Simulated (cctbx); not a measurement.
# Structure factors of Ir₂P: free atoms against the crystal

Ir₂P in the cubic space group Fm3̄m, with a = 5.588 Å. Static structure factors of the conventional cell, from a density by PBE in GPAW (a 450 eV cutoff and 7 × 7 × 7 k-points), are set against those of free spherical atoms at the same places. The geometry is the one relaxed with PBE. The right panel gives the relative changes of the structure factors for X-rays and for electrons, without the weakest reflections.

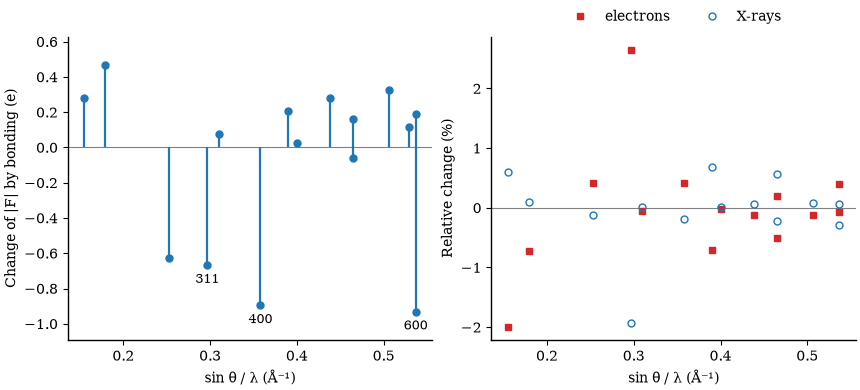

Among the reflections shown the largest change is on 600: |F| goes from 325.50 to 324.56 e, a change of −0.3 %.

| reflection | d (Å) | free atoms (e) | crystal (e) | change (e) |
| --- | --- | --- | --- | --- |
| 111 | 3.226 | 46.03 | 46.31 | 0.280 |
| 200 | 2.794 | 490.82 | 491.28 | 0.466 |
| 220 | 1.976 | 525.78 | 525.15 | −0.625 |
| 311 | 1.685 | 34.58 | 33.91 | −0.667 |
| 222 | 1.613 | 422.26 | 422.33 | 0.074 |
| 400 | 1.397 | 462.53 | 461.64 | −0.895 |
| 331 | 1.282 | 30.50 | 30.71 | 0.207 |
| 420 | 1.250 | 379.73 | 379.75 | 0.025 |

Unless a measurement is named, the values are calculated.

Measured cost of this study's runs, whether or not they are used above (PIr2), all on 1 thread of Intel Xeon at 2.80GHz (Skylake/Cascade Lake), shared host:

| program | run | level | atoms | k-mesh | cutoff | wall time |
| --- | --- | --- | --- | --- | --- | --- |
| GPAW | SCF and density | PBE | 3 | 7×7×7 | 450 eV | 22 s |
| cctbx | structure factors | – | – | – | – | 0.6 s |

Each time is that of one step. Some steps read the files of earlier runs, which need not all be listed here.
